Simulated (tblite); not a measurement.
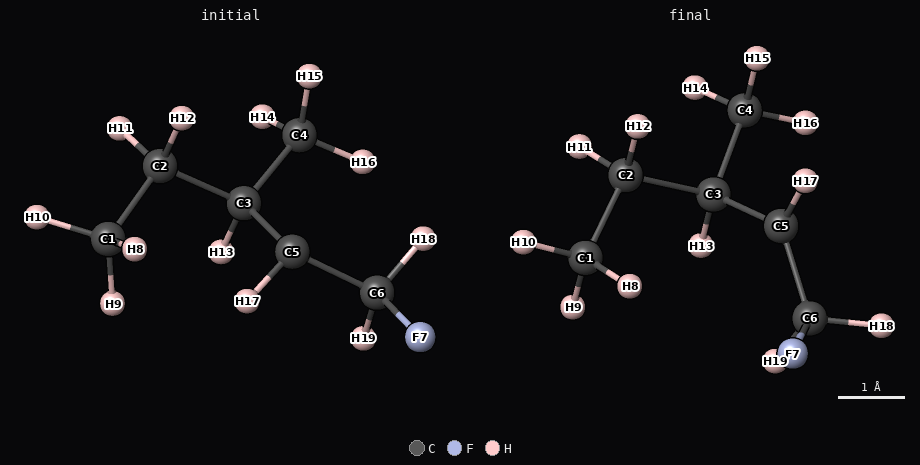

The structure of C6H12F (multiplicity 2) before (left) and after (right) a relaxation, at one scale.

The picture is a ball-and-stick view, seen from a free direction.

Computed with GFN2-xTB geometry optimisation, gas phase (tblite 0.8.0). 

What changed between the two?

Answer. Over 182 geometry steps the energy falls by 18.5 kcal/mol. The largest move after the best rigid fit is that of H17, 2.36 Å. By element the largest moves are H 2.36 Å, F 1.45 Å, C 0.66 Å. Near-neighbour distances that change, for instance: C1–H10 1.133 → 1.088 Å, C5–C6 1.508 → 1.470 Å, C3–C5 1.512 → 1.477 Å, C1–H9 1.120 → 1.088 Å. Bond angles that change, for instance: C3–C5–C6 112.4° → 123.6°, C3–C5–H17 108.3° → 118.5°, C6–C5–H17 112.1° → 117.4°. Among other motions, groups turn about C1–C2 by about 25°. Cost: 0.81 s on 1 thread of Arm Neoverse V2, on a shared host.
